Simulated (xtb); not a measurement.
**Run report: BSi$_{2}$H$_{5}$O, geometry relaxation (part 3 of 3)**

BSi$_{2}$H$_{5}$O, SMILES [SiH3]B1O[SiH2]1; GFN2-xTB (xtb 6.7.1). The atoms were displaced at random from an optimised geometry.

Geometry of the input (Å):
```
Si 0.1109  1.3870  -1.1724
B  -0.0021  -0.1639  0.0868
O  -1.0320  -1.1255  0.2933
Si 0.3846  -1.4792  1.4453
H  1.3206  1.2575  -1.9282
H  0.1116  2.5768  -0.5278
H  -0.9620  1.4346  -2.2014
H  -0.3505  -1.2437  2.8141
H  0.6721  -2.8178  1.0961
```

**What the program printed, continued**
```
 ---------------------------------
O3-B2-Si1-H5=236.87           O3-B2-Si1-H6=118.98           O3-B2-Si1-H7=357.85           Si4-B2-Si1-H5= 56.20
Si4-B2-Si1-H6=298.32          Si4-B2-Si1-H7=177.19          Si4-O3-B2-Si1=179.77          O3-Si4-B2-Si1=180.53
H8-Si4-B2-Si1=105.79          H8-Si4-B2-O3=285.26           H9-Si4-B2-Si1=255.41          H9-Si4-B2-O3= 74.88
H8-Si4-O3-B2=122.06           H9-Si4-O3-B2=238.14
           -------------------------------------------------
          |                Final Singlepoint                |
           -------------------------------------------------

          ...................................................
          :                      SETUP                      :
          :.................................................:
          :  # basis functions                  33          :
          :  # atomic orbitals                  31          :
          :  # shells                           15          :
          :  # electrons                        22          :
          :  max. iterations                   250          :
          :  Hamiltonian                  GFN2-xTB          :
          :  restarted?                      false          :
          :  GBSA solvation                  false          :
          :  PC potential                    false          :
          :  electronic temp.          300.0000000     K    :
          :  accuracy                    1.0000000          :
          :  -> integral cutoff          0.2500000E+02      :
          :  -> integral neglect         0.1000000E-07      :
          :  -> SCF convergence          0.1000000E-05 Eh   :
          :  -> wf. convergence          0.1000000E-03 e    :
          :  Broyden damping             0.4000000          :
          :  net charge                          0          :
          :  unpaired electrons                  0          :
          ...................................................

 iter      E             dE          RMSdq      gap      omega  full diag
   1    -11.3999824 -0.114000E+02  0.106E-04    2.75       0.0  T
   2    -11.3999824 -0.727951E-11  0.569E-05    2.75     585.7  T
   3    -11.3999824  0.596856E-12  0.518E-05    2.75     643.0  T

   *** convergence criteria satisfied after 3 iterations ***

         #    Occupation            Energy/Eh            Energy/eV
      -------------------------------------------------------------
         1        2.0000           -0.7439113             -20.2429
       ...           ...                  ...                  ...
         5        2.0000           -0.4867066             -13.2440
         6        2.0000           -0.4754059             -12.9365
         7        2.0000           -0.4242022             -11.5431
         8        2.0000           -0.4220436             -11.4844
         9        2.0000           -0.4215192             -11.4701
        10        2.0000           -0.4014173             -10.9231
        11        2.0000           -0.3474898              -9.4557 (HOMO)
        12                         -0.2462755              -6.7015 (LUMO)
        13                         -0.2114963              -5.7551
        14                         -0.1829370              -4.9780
        15                         -0.1775437              -4.8312
        16                         -0.1541172              -4.1937
       ...                                ...                  ...
        31                          0.9610167              26.1506
      -------------------------------------------------------------
                  HL-Gap            0.1012142 Eh            2.7542 eV
             Fermi-level           -0.2968826 Eh           -8.0786 eV

 SCC (total)                   0 d,  0 h,  0 min,  0.002 sec
 SCC setup                      ...        0 min,  0.000 sec (  1.347%)
 Dispersion                     ...        0 min,  0.000 sec (  0.534%)
 classical contributions        ...        0 min,  0.000 sec (  0.224%)
 integral evaluation            ...        0 min,  0.001 sec ( 24.474%)
 iterations                     ...        0 min,  0.001 sec ( 25.487%)
 molecular gradient             ...        0 min,  0.001 sec ( 45.696%)
 printout                       ...        0 min,  0.000 sec (  2.038%)

         :::::::::::::::::::::::::::::::::::::::::::::::::::::
         ::                     SUMMARY                     ::
         :::::::::::::::::::::::::::::::::::::::::::::::::::::
         :: total energy             -11.310620241275 Eh    ::
         :: gradient norm              0.000097736293 Eh/a0 ::
         :: HOMO-LUMO gap              2.754178887290 eV    ::
         ::.................................................::
         :: SCC energy               -11.399980657913 Eh    ::
         :: -> isotropic ES            0.061123273151 Eh    ::
         :: -> anisotropic ES         -0.003719507763 Eh    ::
         :: -> anisotropic XC         -0.001488581879 Eh    ::
         :: -> dispersion             -0.004947213257 Eh    ::
         :: repulsion energy           0.089360416638 Eh    ::
         :: add. restraining           0.000000000000 Eh    ::
         :: total charge              -0.000000000000 e     ::
         :::::::::::::::::::::::::::::::::::::::::::::::::::::

           -------------------------------------------------
          |                Property Printout                |
           -------------------------------------------------

    * Orbital Energies and Occupations

         #    Occupation            Energy/Eh            Energy/eV
      -------------------------------------------------------------
         1        2.0000           -0.7439113             -20.2429
         2        2.0000           -0.7061382             -19.2150
         3        2.0000           -0.6340440             -17.2532
         4        2.0000           -0.5173499             -14.0778
         5        2.0000           -0.4867066             -13.2440
         6        2.0000           -0.4754059             -12.9365
         7        2.0000           -0.4242022             -11.5431
         8        2.0000           -0.4220436             -11.4844
         9        2.0000           -0.4215192             -11.4701
        10        2.0000           -0.4014173             -10.9231
        11        2.0000           -0.3474898              -9.4557 (HOMO)
        12                         -0.2462755              -6.7015 (LUMO)
        13                         -0.2114963              -5.7551
        14                         -0.1829370              -4.9780
        15                         -0.1775437              -4.8312
        16                         -0.1541172              -4.1937
        17                         -0.1378515              -3.7511
        18                         -0.1315582              -3.5799
        19                         -0.1134054              -3.0859
        20                         -0.0668304              -1.8185
        21                         -0.0401407              -1.0923
        22                         -0.0141560              -0.3852
       ...                                ...                  ...
        31                          0.9610167              26.1506
      -------------------------------------------------------------
                  HL-Gap            0.1012142 Eh            2.7542 eV
             Fermi-level           -0.2968826 Eh           -8.0786 eV

     #   Z          covCN         q      C6AA      α(0)
     1  14 si       3.688     0.383   100.158    19.171
     2   5 b        2.677     0.215    18.290     7.188
     3   8 o        1.546    -0.475    22.442     6.391
     4  14 si       3.547     0.423   101.055    19.368
     5   1 h        0.916    -0.128     6.668     4.039
     6   1 h        0.916    -0.127     6.629     4.027
     7   1 h        0.917    -0.106     5.797     3.766
     8   1 h        0.920    -0.092     5.298     3.600
     9   1 h        0.920    -0.092     5.307     3.603

 Mol. C6AA /au·bohr⁶  :       1672.680817
 Mol. C8AA /au·bohr⁸  :      66768.686520
 Mol. α(0) /au        :         71.153459

Wiberg/Mayer (AO) data.
largest (>0.10) Wiberg bond orders for each atom

 ---------------------------------------------------------------------------
     #   Z sym  total        # sym  WBO       # sym  WBO       # sym  WBO
 ---------------------------------------------------------------------------
     1  14 si   3.627 --     7 h    0.900     5 h    0.895     6 h    0.895
                             2 b    0.891
     2   5 b    3.354 --     3 o    1.456     1 si   0.891     4 si   0.809
     3   8 o    2.281 --     2 b    1.456     4 si   0.788
     4  14 si   3.408 --     9 h    0.877     8 h    0.877     2 b    0.809
                             3 o    0.788
     5   1 h    0.984 --     1 si   0.895
     6   1 h    0.984 --     1 si   0.895
     7   1 h    0.988 --     1 si   0.900
     8   1 h    0.991 --     4 si   0.877
     9   1 h    0.991 --     4 si   0.877
 ---------------------------------------------------------------------------

Topologies differ in total number of bonds
Writing topology from bond orders to xtbtopo.mol

molecular dipole:
                 x           y           z       tot (Debye)
 q only:        0.945       0.257       0.438
   full:        0.437      -0.117       0.424       1.575
molecular quadrupole (traceless):
                xx          xy          yy          xz          yz          zz
 q only:        0.079      -3.321      -2.154       2.227       0.652       2.075
  q+dip:       -0.031      -3.153      -1.567       0.696       2.055       1.598
   full:        0.121      -3.786      -2.046       1.087       2.445       1.924

           -------------------------------------------------
          |                Geometry Summary                 |
           -------------------------------------------------

      molecular mass/u    :       88.0211341
   center of mass at/Å    :       -0.0468812      -0.2358770       0.1383755
  moments of inertia/u·Å² :        0.3199159E+02   0.2513844E+03   0.2719739E+03
rotational constants/cm⁻¹ :        0.5269395E+00   0.6705918E-01   0.6198253E-01

 * 8 selected distances

     #   Z          #   Z                                           value/Å
     1  14 si       2   5 b                                       1.9538608 (max)
     2   5 b        3   8 o                                       1.3260791 (min)
     2   5 b        4  14 si                                      1.8957226
     1  14 si       5   1 h                                       1.4724037
     1  14 si       6   1 h                                       1.4723002
     1  14 si       7   1 h                                       1.4688304
     4  14 si       8   1 h                                       1.4586076
     4  14 si       9   1 h                                       1.4588128

 * 3 distinct bonds (by element types)

   Z      Z             #   av. dist./Å        max./Å        min./Å
   5 B    8 O           1     1.3260791     1.3260791     1.3260791
   1 H   14 Si          5     1.4661909     1.4724037     1.4586076
   5 B   14 Si          2     1.9247917     1.9538608     1.8957226

optimized geometry written to: xtbopt.coord

           -------------------------------------------------
          | TOTAL ENERGY              -11.310620241275 Eh   |
          | GRADIENT NORM               0.000097736293 Eh/α |
          | HOMO-LUMO GAP               2.754178887290 eV   |
           -------------------------------------------------

------------------------------------------------------------------------
------------------------------------------------------------------------
 total:
 *  cpu-time:     0 d,  0 h,  0 min,  0.056 sec
 * ratio c/w:     0.999 speedup
 SCF:
 *  cpu-time:     0 d,  0 h,  0 min,  0.004 sec
 * ratio c/w:     1.000 speedup
 ANC optimizer:
 *  cpu-time:     0 d,  0 h,  0 min,  0.046 sec
 * ratio c/w:     0.999 speedup
```

**Standard error**
```
normal termination of xtb
```

**Trajectory as extended XYZ (Å, eV, eV/Å), 15 frames, from step=0 to step=14**
```
9
Properties=species:S:1:pos:R:3 step=0 energy=-307.22301
Si    0.1109    1.3870   -1.1724
B    -0.0021   -0.1639    0.0868
O    -1.0320   -1.1255    0.2933
Si    0.3846   -1.4792    1.4453
H     1.3206    1.2575   -1.9282
H     0.1116    2.5768   -0.5278
H    -0.9620    1.4346   -2.2014
H    -0.3505   -1.2437    2.8141
H     0.6721   -2.8178    1.0961
9
Properties=species:S:1:pos:R:3 step=1 energy=-307.69460
Si    0.1014    1.3414   -1.1775
B    -0.0270   -0.1700    0.0832
O    -1.0176   -1.0960    0.2691
Si    0.3317   -1.4520    1.4507
H     1.3424    1.2587   -1.9438
H     0.1084    2.6115   -0.5054
H    -0.9625    1.4327   -2.1952
H    -0.3033   -1.2795    2.7903
H     0.6796   -2.8209    1.1343
9
Properties=species:S:1:pos:R:3 step=2 energy=-307.77175
Si    0.0969    1.3159   -1.1812
B    -0.0447   -0.1831    0.0640
O    -1.0035   -1.0658    0.3059
Si    0.3362   -1.4190    1.4489
H     1.3554    1.2619   -1.9487
H     0.1132    2.6136   -0.4924
H    -0.9667    1.4265   -2.1870
H    -0.3098   -1.3138    2.7346
H     0.6762   -2.8103    1.1617
9
Properties=species:S:1:pos:R:3 step=3 energy=-307.77619
Si    0.0997    1.3163   -1.1862
B    -0.0611   -0.1732    0.0688
O    -1.0048   -1.0704    0.3019
Si    0.3311   -1.4175    1.4441
H     1.3590    1.2595   -1.9501
H     0.1154    2.6103   -0.4865
H    -0.9676    1.4270   -2.1888
H    -0.3048   -1.3242    2.7571
H     0.6863   -2.8020    1.1455
9
Properties=species:S:1:pos:R:3 step=4 energy=-307.77693
Si    0.0973    1.3165   -1.1860
B    -0.0624   -0.1758    0.0664
O    -1.0045   -1.0752    0.3059
Si    0.3317   -1.4166    1.4458
H     1.3562    1.2532   -1.9475
H     0.1178    2.6094   -0.4825
H    -0.9650    1.4317   -2.1939
H    -0.3073   -1.3187    2.7550
H     0.6894   -2.7986    1.1426
9
Properties=species:S:1:pos:R:3 step=5 energy=-307.77719
Si    0.0946    1.3144   -1.1873
B    -0.0692   -0.1764    0.0657
O    -1.0044   -1.0832    0.3082
Si    0.3286   -1.4141    1.4469
H     1.3547    1.2437   -1.9442
H     0.1214    2.6049   -0.4774
H    -0.9621    1.4420   -2.2004
H    -0.3072   -1.3137    2.7543
H     0.6969   -2.7918    1.1400
9
Properties=species:S:1:pos:R:3 step=6 energy=-307.77728
Si    0.0944    1.3144   -1.1880
B    -0.0694   -0.1769    0.0635
O    -1.0054   -1.0834    0.3079
Si    0.3273   -1.4120    1.4465
H     1.3548    1.2415   -1.9448
H     0.1231    2.6045   -0.4783
H    -0.9623    1.4443   -2.2001
H    -0.3090   -1.3171    2.7559
H     0.6997   -2.7895    1.1432
9
Properties=species:S:1:pos:R:3 step=7 energy=-307.77733
Si    0.0950    1.3141   -1.1881
B    -0.0699   -0.1756    0.0653
O    -1.0052   -1.0842    0.3053
Si    0.3255   -1.4120    1.4466
H     1.3548    1.2405   -1.9468
H     0.1253    2.6043   -0.4801
H    -0.9631    1.4448   -2.1981
H    -0.3116   -1.3170    2.7556
H     0.7024   -2.7890    1.1460
9
Properties=species:S:1:pos:R:3 step=8 energy=-307.77737
Si    0.0951    1.3139   -1.1883
B    -0.0697   -0.1754    0.0656
O    -1.0037   -1.0860    0.3034
Si    0.3240   -1.4110    1.4480
H     1.3539    1.2375   -1.9487
H     0.1290    2.6044   -0.4810
H    -0.9640    1.4458   -2.1972
H    -0.3166   -1.3163    2.7550
H     0.7052   -2.7871    1.1490
9
Properties=species:S:1:pos:R:3 step=9 energy=-307.77742
Si    0.0957    1.3138   -1.1887
B    -0.0691   -0.1746    0.0664
O    -1.0009   -1.0888    0.3004
Si    0.3224   -1.4091    1.4507
H     1.3521    1.2330   -1.9525
H     0.1350    2.6050   -0.4829
H    -0.9658    1.4467   -2.1952
H    -0.3253   -1.3164    2.7544
H     0.7090   -2.7837    1.1530
9
Properties=species:S:1:pos:R:3 step=10 energy=-307.77748
Si    0.0967    1.3133   -1.1892
B    -0.0680   -0.1741    0.0670
O    -0.9975   -1.0920    0.2957
Si    0.3193   -1.4066    1.4545
H     1.3500    1.2272   -1.9575
H     0.1428    2.6057   -0.4856
H    -0.9682    1.4480   -2.1922
H    -0.3366   -1.3164    2.7542
H     0.7147   -2.7792    1.1588
9
Properties=species:S:1:pos:R:3 step=11 energy=-307.77754
Si    0.0979    1.3124   -1.1903
B    -0.0677   -0.1731    0.0681
O    -0.9941   -1.0958    0.2910
Si    0.3166   -1.4032    1.4585
H     1.3479    1.2208   -1.9633
H     0.1515    2.6055   -0.4884
H    -0.9707    1.4503   -2.1888
H    -0.3494   -1.3170    2.7533
H     0.7210   -2.7738    1.1657
9
Properties=species:S:1:pos:R:3 step=12 energy=-307.77760
Si    0.0993    1.3112   -1.1915
B    -0.0680   -0.1726    0.0686
O    -0.9905   -1.1009    0.2848
Si    0.3127   -1.3990    1.4632
H     1.3452    1.2127   -1.9702
H     0.1622    2.6049   -0.4911
H    -0.9731    1.4535   -2.1852
H    -0.3641   -1.3170    2.7528
H     0.7294   -2.7670    1.1744
9
Properties=species:S:1:pos:R:3 step=13 energy=-307.77763
Si    0.1001    1.3101   -1.1926
B    -0.0685   -0.1728    0.0684
O    -0.9882   -1.1045    0.2808
Si    0.3105   -1.3959    1.4662
H     1.3437    1.2072   -1.9742
H     0.1692    2.6037   -0.4926
H    -0.9746    1.4564   -2.1832
H    -0.3735   -1.3161    2.7521
H     0.7345   -2.7624    1.1809
9
Properties=species:S:1:pos:R:3 step=14 energy=-307.77766
Si    0.1005    1.3095   -1.1931
B    -0.0694   -0.1734    0.0677
O    -0.9870   -1.1073    0.2783
Si    0.3092   -1.3940    1.4679
H     1.3427    1.2040   -1.9766
H     0.1736    2.6026   -0.4929
H    -0.9750    1.4584   -2.1823
H    -0.3789   -1.3144    2.7515
H     0.7375   -2.7596    1.1853
```

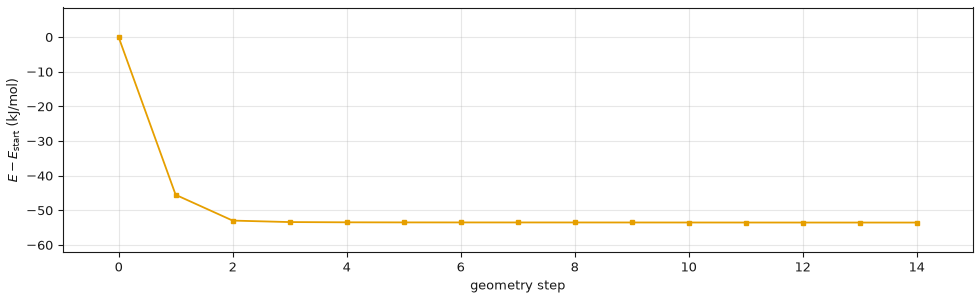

**Figure 1.** Progress of the relaxation, step by step (steps are counted from 0).

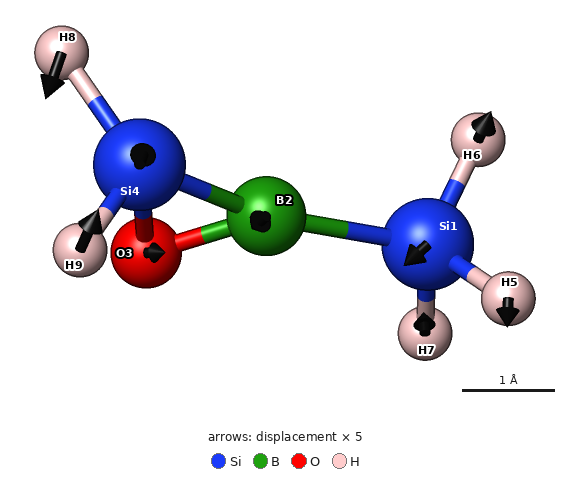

**Figure 2.** The starting structure with the displacements as black arrows, magnified 5 times (ball-and-stick view, seen at a tilt). The two geometries are laid on each other by the best rigid fit. Over 14 geometry steps the energy falls by 53.5 kJ/mol. The largest moves after the best rigid fit, 0.11 Å, are those of H8 and H9. By element the largest moves are H 0.11 Å, Si 0.10 Å, B 0.07 Å, O 0.05 Å. Among the contacts that change: Si1–H6 1.353 → 1.472 Å, Si4–H8 1.572 → 1.459 Å, B2–O3 1.424 → 1.326 Å, O3–Si4 1.860 → 1.783 Å. Among the angles that change: B2–Si4–H8 114.7° → 121.4°, H8–Si4–H9 116.9° → 111.1°, O3–Si4–H8 98.9° → 103.6°. (Atoms are counted from 1 in the order of the input.)

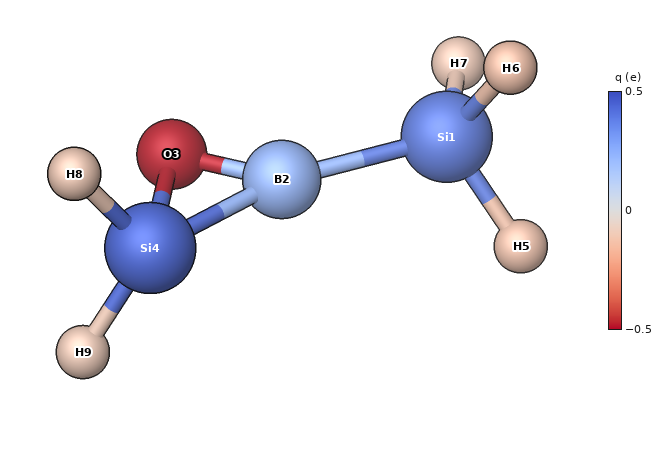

**Figure 3.** Mulliken charges, as the colour of each atom (ball-and-stick view, seen at a tilt; atoms are numbered from 1 in the order of the input). By element: Si +0.38 to +0.42, B +0.22, O −0.48 and H −0.13 to −0.09 e.

**Key numbers**

- outcome: converged
- electrons treated: 22
- total energy: −11.310620 hartree
- dispersion energy: −0.004947 hartree
- basis functions: 33
- HOMO: −9.46 eV
- LUMO: −6.70 eV
- dipole moment: 1.58 D
- peak memory: 0.074 GiB

Settings noted for this run: method = gfn2-xtb; task = optimise; opt_level = tight; x = {}; partner = base.
